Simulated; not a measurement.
**Molecular dynamics, with input and output: CH$_{5}$NOZn (part 2 of 2)**

The same run, continued: CH$_{5}$NOZn, SMILES C[O][Zn][NH2]; UKS BLYP/def2-SVP. The geometry comes from this level: PBE0-D4/def2-TZVP.

Geometry of the input (Å):
```
C  0.2842  1.9170  0.1371
O  0.5482  0.7107  0.7930
Zn 0.0563  -0.9001  0.2541
N  -0.3264  -2.6371  -0.0795
H  0.7260  1.9628  -0.8685
H  0.7185  2.7376  0.7200
H  -0.7909  2.1227  0.0364
H  0.0911  -3.0312  -0.9116
H  -1.3070  -2.8824  -0.0810
```

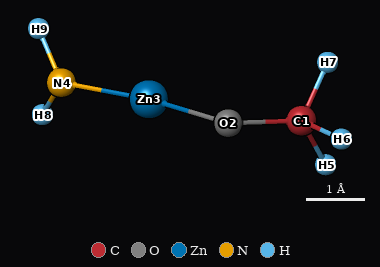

Fig. 1: The geometry at step 13 of the log (ball-and-stick view, seen at a tilt; atoms are numbered from 1 in the order of the input).

**Trajectory as extended XYZ, continued**
```
9
Properties=species:S:1:pos:R:3:forces:R:3 step=6 time_fs=3.0 energy=-53065.04907 temperature=449.0
C     0.2905    1.8791    0.1309   -1.9082   2.2635  -0.7697
O     0.5638    0.7337    0.8050    0.2792  -1.3977   0.4915
Zn    0.0500   -0.8997    0.2571   -0.0180   0.2935  -0.1539
N    -0.3182   -2.6271   -0.0952    0.3237  -1.7321  -1.3523
H     0.7523    2.0481   -0.8778   -0.1706  -0.6254  -0.3044
H     0.7304    2.7405    0.6606    0.0239   0.3970   0.5877
H    -0.8819    2.1740    0.0271    1.7898  -0.5831   0.0532
H     0.0817   -3.1229   -0.9578   -0.2933   1.0194   1.2179
H    -1.2735   -3.0113   -0.0516   -0.0265   0.3650   0.2301
9
Properties=species:S:1:pos:R:3:forces:R:3 step=7 time_fs=3.5 energy=-53065.00353 temperature=399.0
C     0.2904    1.8738    0.1295   -1.8004   2.7549  -0.8766
O     0.5665    0.7370    0.8073    0.2680  -1.5726   0.4865
Zn    0.0489   -0.8996    0.2576   -0.0043   0.3256  -0.1393
N    -0.3164   -2.6262   -0.0985    0.0054  -1.9314  -1.3476
H     0.7564    2.0588   -0.8835   -0.2568  -0.7395  -0.1459
H     0.7336    2.7458    0.6558   -0.0756   0.2166   0.5106
H    -0.8855    2.1792    0.0258    1.8558  -0.6572   0.0604
H     0.0783   -3.1319   -0.9578   -0.2478   1.0693   1.2056
H    -1.2716   -3.0316   -0.0453    0.2558   0.5343   0.2462
9
Properties=species:S:1:pos:R:3:forces:R:3 step=8 time_fs=4.0 energy=-53064.97001 temperature=362.1
C     0.2898    1.8691    0.1279   -1.6307   3.2061  -0.9574
O     0.5693    0.7400    0.8096    0.2539  -1.7303   0.4790
Zn    0.0479   -0.8995    0.2581    0.0090   0.3495  -0.1220
N    -0.3147   -2.6256   -0.1019   -0.3103  -2.0507  -1.2429
H     0.7599    2.0678   -0.8896   -0.3313  -0.8392   0.0072
H     0.7367    2.7516    0.6523   -0.1728   0.0286   0.4191
H    -0.8846    2.1829    0.0246    1.8490  -0.7121   0.0636
H     0.0742   -3.1383   -0.9550   -0.1621   1.0566   1.0969
H    -1.2691   -3.0507   -0.0383    0.4952   0.6916   0.2564
9
Properties=species:S:1:pos:R:3:forces:R:3 step=9 time_fs=4.5 energy=-53064.95047 temperature=340.5
C     0.2890    1.8650    0.1261   -1.4110   3.5921  -1.0088
O     0.5721    0.7428    0.8121    0.2362  -1.8679   0.4672
Zn    0.0468   -0.8993    0.2586    0.0223   0.3651  -0.1024
N    -0.3129   -2.6254   -0.1056   -0.6037  -2.0739  -1.0410
H     0.7627    2.0748   -0.8957   -0.3898  -0.9211   0.1445
H     0.7393    2.7575    0.6497   -0.2601  -0.1507   0.3225
H    -0.8792    2.1848    0.0236    1.7704  -0.7461   0.0624
H     0.0697   -3.1422   -0.9495   -0.0374   0.9785   0.8928
H    -1.2654   -3.0682   -0.0308    0.6731   0.8241   0.2628
9
Properties=species:S:1:pos:R:3:forces:R:3 step=10 time_fs=5.0 energy=-53064.94469 temperature=334.0
C     0.2878    1.8616    0.1241   -1.1445   3.8918  -1.0281
O     0.5750    0.7453    0.8146    0.2143  -1.9826   0.4491
Zn    0.0458   -0.8992    0.2590    0.0360   0.3727  -0.0810
N    -0.3113   -2.6255   -0.1095   -0.8632  -1.9903  -0.7467
H     0.7645    2.0796   -0.9014   -0.4300  -0.9828   0.2584
H     0.7413    2.7630    0.6479   -0.3321  -0.3088   0.2282
H    -0.8697    2.1850    0.0227    1.6156  -0.7563   0.0561
H     0.0652   -3.1438   -0.9419    0.1242   0.8343   0.5965
H    -1.2600   -3.0836   -0.0226    0.7797   0.9221   0.2674
9
Properties=species:S:1:pos:R:3:forces:R:3 step=11 time_fs=5.5 energy=-53064.95004 temperature=339.6
C     0.2864    1.8590    0.1219   -0.8259   4.0884  -1.0127
O     0.5779    0.7475    0.8171    0.1874  -2.0722   0.4233
Zn    0.0447   -0.8990    0.2595    0.0505   0.3733  -0.0583
N    -0.3099   -2.6260   -0.1135   -1.0808  -1.7973  -0.3708
H     0.7652    2.0821   -0.9065   -0.4506  -1.0227   0.3439
H     0.7425    2.7677    0.6466   -0.3856  -0.4371   0.1412
H    -0.8562    2.1833    0.0219    1.3759  -0.7386   0.0436
H     0.0609   -3.1434   -0.9328    0.3180   0.6276   0.2175
H    -1.2529   -3.0969   -0.0137    0.8111   0.9786   0.2722
9
Properties=species:S:1:pos:R:3:forces:R:3 step=12 time_fs=6.0 energy=-53064.96194 temperature=352.4
C     0.2849    1.8573    0.1195   -0.4447   4.1698  -0.9604
O     0.5808    0.7494    0.8197    0.1552  -2.1352   0.3888
Zn    0.0437   -0.8989    0.2600    0.0659   0.3680  -0.0350
N    -0.3086   -2.6268   -0.1175   -1.2468  -1.5037   0.0636
H     0.7649    2.0820   -0.9108   -0.4516  -1.0402   0.3979
H     0.7427    2.7715    0.6457   -0.4191  -0.5302   0.0650
H    -0.8395    2.1799    0.0213    1.0395  -0.6885   0.0237
H     0.0575   -3.1414   -0.9233    0.5339   0.3709  -0.2222
H    -1.2437   -3.1078   -0.0043    0.7676   0.9891   0.2787
9
Properties=species:S:1:pos:R:3:forces:R:3 step=13 time_fs=6.5 energy=-53064.97505 temperature=366.6
C     0.2833    1.8563    0.1169    0.0110   4.1289  -0.8698
O     0.5837    0.7509    0.8224    0.1175  -2.1705   0.3452
Zn    0.0426   -0.8987    0.2604    0.0825   0.3585  -0.0119
N    -0.3076   -2.6279   -0.1216   -1.3465  -1.1332   0.5158
H     0.7636    2.0795   -0.9141   -0.4334  -1.0356   0.4185
H     0.7420    2.7739    0.6449   -0.4323  -0.5858   0.0018
H    -0.8203    2.1749    0.0207    0.5951  -0.6020  -0.0050
H     0.0552   -3.1386   -0.9143    0.7536   0.0891  -0.6830
H    -1.2327   -3.1163    0.0059    0.6525   0.9506   0.2884
9
Properties=species:S:1:pos:R:3:forces:R:3 step=14 time_fs=7.0 energy=-53064.98505 temperature=377.6
C     0.2816    1.8562    0.1142    0.5470   3.9643  -0.7406
O     0.5867    0.7522    0.8251    0.0746  -2.1780   0.2926
Zn    0.0416   -0.8985    0.2609    0.1001   0.3465   0.0103
N    -0.3068   -2.6291   -0.1255   -1.3587  -0.7251   0.9261
H     0.7611    2.0746   -0.9165   -0.3972  -1.0096   0.4051
H     0.7402    2.7750    0.6442   -0.4260  -0.6031  -0.0470
H    -0.7997    2.1684    0.0201    0.0388  -0.4778  -0.0430
H     0.0548   -3.1356   -0.9069    0.9497  -0.1797  -1.1059
H    -1.2202   -3.1226    0.0167    0.4718   0.8625   0.3024
9
Properties=species:S:1:pos:R:3:forces:R:3 step=15 time_fs=7.5 energy=-53064.99012 temperature=383.3
C     0.2801    1.8569    0.1112    1.1525   3.6831  -0.5752
O     0.5897    0.7531    0.8279    0.0271  -2.1582   0.2319
Zn    0.0406   -0.8983    0.2613    0.1187   0.3334   0.0312
N    -0.3062   -2.6305   -0.1293   -1.2601  -0.3296   1.2241
H     0.7578    2.0672   -0.9178   -0.3443  -0.9638   0.3576
H     0.7374    2.7746    0.6433   -0.4011  -0.5825  -0.0803
H    -0.7789    2.1607    0.0194   -0.6170  -0.3199  -0.0897
H     0.0567   -3.1330   -0.9021    1.0884  -0.3894  -1.4210
H    -1.2065   -3.1268    0.0283    0.2358   0.7269   0.3214
9
Properties=species:S:1:pos:R:3:forces:R:3 step=16 time_fs=8.0 energy=-53064.99146 temperature=385.1
C     0.2788    1.8583    0.1082    1.7882   3.3033  -0.3794
O     0.5926    0.7536    0.8307   -0.0236  -2.1124   0.1645
Zn    0.0395   -0.8981    0.2618    0.1379   0.3205   0.0503
N    -0.3058   -2.6319   -0.1329   -1.0346   0.0036   1.3477
H     0.7536    2.0575   -0.9183   -0.2764  -0.9003   0.2773
H     0.7337    2.7728    0.6422   -0.3588  -0.5251  -0.0976
H    -0.7597    2.1523    0.0185   -1.3308  -0.1416  -0.1420
H     0.0612   -3.1313   -0.9008    1.1373  -0.4987  -1.5655
H    -1.1923   -3.1293    0.0407   -0.0392   0.5506   0.3447
9
Properties=species:S:1:pos:R:3:forces:R:3 step=17 time_fs=8.5 energy=-53064.99304 temperature=387.3
C     0.2779    1.8604    0.1051    2.3781   2.8548  -0.1639
O     0.5956    0.7539    0.8336   -0.0760  -2.0427   0.0921
Zn    0.0385   -0.8978    0.2623    0.1577   0.3083   0.0673
N    -0.3056   -2.6333   -0.1362   -0.6865   0.2402   1.2666
H     0.7487    2.0456   -0.9182   -0.1960  -0.8215   0.1669
H     0.7291    2.7697    0.6409   -0.3005  -0.4324  -0.0982
H    -0.7436    2.1435    0.0172   -2.0246   0.0339  -0.1941
H     0.0684   -3.1308   -0.9032    1.0769  -0.4867  -1.5067
H    -1.1782   -3.1304    0.0538   -0.3291   0.3461   0.3699
9
Properties=species:S:1:pos:R:3:forces:R:3 step=18 time_fs=9.0 energy=-53065.00046 temperature=396.0
C     0.2774    1.8631    0.1020    2.8152   2.3756   0.0559
O     0.5986    0.7538    0.8364   -0.1280  -1.9513   0.0167
Zn    0.0375   -0.8976    0.2627    0.1777   0.2968   0.0820
N    -0.3055   -2.6347   -0.1394   -0.2488   0.3691   0.9971
H     0.7434    2.0318   -0.9176   -0.1064  -0.7307   0.0314
H     0.7237    2.7657    0.6394   -0.2274  -0.3063  -0.0820
H    -0.7324    2.1349    0.0155   -2.5887   0.1763  -0.2373
H     0.0781   -3.1315   -0.9092    0.9080  -0.3620  -1.2559
H    -1.1648   -3.1308    0.0679   -0.6015   0.1325   0.3920
9
Properties=species:S:1:pos:R:3:forces:R:3 step=19 time_fs=9.5 energy=-53065.01908 temperature=416.9
C     0.2776    1.8663    0.0988    2.9893   1.9024   0.2622
O     0.6015    0.7535    0.8393   -0.1780  -1.8407  -0.0599
Zn    0.0365   -0.8973    0.2632    0.1977   0.2855   0.0944
N    -0.3055   -2.6360   -0.1423    0.2189   0.4003   0.5981
H     0.7378    2.0162   -0.9170   -0.0121  -0.6312  -0.1211
H     0.7179    2.7609    0.6377   -0.1416  -0.1501  -0.0496
H    -0.7273    2.1266    0.0132   -2.9081   0.2581  -0.2630
H     0.0901   -3.1330   -0.9182    0.6527  -0.1588  -0.8635
H    -1.1529   -3.1308    0.0829   -0.8188  -0.0656   0.4024
9
Properties=species:S:1:pos:R:3:forces:R:3 step=20 time_fs=10.0 energy=-53065.05090 temperature=452.0
C     0.2783    1.8698    0.0958    2.8307   1.4587   0.4380
O     0.6044    0.7529    0.8421   -0.2249  -1.7126  -0.1364
Zn    0.0354   -0.8971    0.2637    0.2173   0.2737   0.1042
N    -0.3054   -2.6373   -0.1452    0.6453   0.3543   0.1509
H     0.7322    1.9991   -0.9167    0.0809  -0.5266  -0.2790
H     0.7116    2.7557    0.6358   -0.0458   0.0314  -0.0028
H    -0.7292    2.1190    0.0103   -2.9054   0.2667  -0.2651
H     0.1036   -3.1350   -0.9293    0.3466   0.0771  -0.4001
H    -1.1429   -3.1309    0.0988   -0.9447  -0.2226   0.3902
```

**Summary**

| quantity | value |
| --- | --- |
| outcome | finished |
| mean temperature over the second half | 381 K |
| trajectory | 20 steps, 10 fs |
| ensemble | nvt_nose_hoover |
| temperature in the input | 700 K |
| time step | 0.5 fs |
| potential energy (last step) | −53065.0512 eV |
| SCF solution under orbital rotations (last step) | stable |
| largest force (length of the vector) (last step) | 3.214 eV/Å |
| dipole moment (last step) | 2.16 D |
| hardware | 4 threads of AMD EPYC, 15 GiB of memory available, shared host |
| wall time | 15 s (CPU time 52 s) |
| peak memory | 0.42 GiB |

**Remarks**

So short a trajectory is not equilibrated. The mean temperature stays far from the 700 K of the thermostat over the second half: the run isn't equilibrated.
